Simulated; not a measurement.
**ISe: atomisation energy, by script**

Wanted for ISe: an atomisation energy.

All numbers are computed with the Python package of the program. Level of theory: CCSD(T)/def2-SVP.

### 1 The system

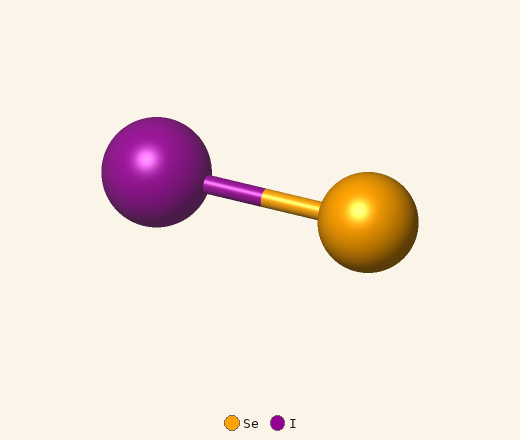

The starting structure, viewed from a chosen angle; selenium orange, iodine purple.

No structure file is read: the coordinates are typed or built in the script.

### 2 The script

tae_ise.py

```python
"""Energy to split ISe into its atoms."""

from collections import Counter

import dft as az

BASIS_SET = "def2-SVP"
LEVEL = "ccsd_t"


def total_energy(molecule, charge=0, unpaired=0):
    calc = molecule.calculation().basis(gaussian=BASIS_SET).correlation(LEVEL)
    if charge:
        calc = calc.charge(charge)
    if unpaired:
        calc = calc.spin("collinear", total=unpaired)
    report = calc.run().report
    if report["published_state_doubts"]:
        print("  doubts:", report["published_state_doubts"])
    return report["free_energy_ev"]


def main() -> None:
    ise = (
        az.Crystal.molecule()
        .atom("Se", (0.0, 0.0, 0.0))
        .atom("I", (0.0, 0.0, 2.425))
    )

    # Hund ground states
    unpaired = {"Se": 2, "I": 1}
    counts = Counter(site.symbol for site in ise.cartesian_sites)
    atom_energy = {s: total_energy(az.Crystal.molecule().atom(s, (0, 0, 0)), 0, unpaired[s]) for s in counts}
    whole = total_energy(ise, 0, 1)
    for s, e in atom_energy.items():
        print(f"{s:2s} x{counts[s]}  {e:14.5f} eV")
    print(f"ISe: {whole:.5f} eV")
    split = sum(counts[s] * e for s, e in atom_energy.items()) - whole
    print(f"atomisation energy (no zero-point term): {96.485332 * split:.1f} kJ/mol, {split / sum(counts.values()):.3f} eV an atom")


if __name__ == "__main__":
    main()
```

### 3 The calls as engine input

The package turns the script's settings into the engine's input (first run):

```yaml
crystal:
  periodic: [false, false, false]
  atoms:
    - { symbol: Se, position_ang: [0.0, 0.0, 0.0] }
basis:
  gaussian:
    orbitals: def2-SVP
magnetization:
  spin_polarized: true
  initial_magnetization: 2.0
correlation:
  method: ccsd_t
```

### 4 Running it

Command:

```
$ python tae_ise.py
```

Output:

```text
Se x1    -65299.95782 eV
I  x1     -8075.22689 eV
ISe: -73376.79648 eV
atomisation energy (no zero-point term): 155.5 kJ/mol, 0.806 eV an atom
```

It took 17 s on 1 thread of Arm Neoverse V1, shared host; peak memory 0.28 GiB.

### 5 Inputs of later runs

The engine's inputs for the other runs:

Run 2, against run 1:

```diff
@@ -4 +4 @@
-    - { symbol: Se, position_ang: [0.0, 0.0, 0.0] }
+    - { symbol: I, position_ang: [0.0, 0.0, 0.0] }
@@ -10 +10 @@
-  initial_magnetization: 2.0
+  initial_magnetization: 1.0
```

Run 3, against run 1:

```diff
@@ -4,0 +5 @@
+    - { symbol: I, position_ang: [0.0, 0.0, 2.425] }
@@ -10 +11 @@
-  initial_magnetization: 2.0
+  initial_magnetization: 1.0
```

### 6 The engine's runs

From the records of these 3 runs:

```
run  system  unpaired or total moment  energy (eV)  <S²>  iterations in all  CPU time (s)
  1      Se                         2  -65299.9578  2.01                 63          0.61
  2       I                         1   -8075.2269  0.76                 77          0.45
  3     ISe                         1  -73376.7965  0.76                219            15
```

Totals carry meaning only in balanced differences at one level of theory.

### 7 Outcome

| quantity | value |
| --- | --- |
| atomisation energy, no zero point | 155.5 kJ/mol |
| runs compared | 3 |

In words: Zero-point motion and spin-orbit terms of the atoms are left out, and both would lower it. 155.5 kJ/mol from the electronic energies, without the zero-point term. Notes:
- The geometry is a force-field or estimated start, not a minimum of this method, and the basis set is short of its limit. All parts are taken at fixed geometry, without zero-point energy.
- def2 sets replace the cores of elements past krypton by effective core potentials.
- The species is open-shell (spin multiplicity 2).
- In double-zeta sets correlated atomisation energies come out some 10 to 15 % low.
- The spin-orbit lowering of heavy atoms is left out.
- The spin state was assumed, and another may lie lower.
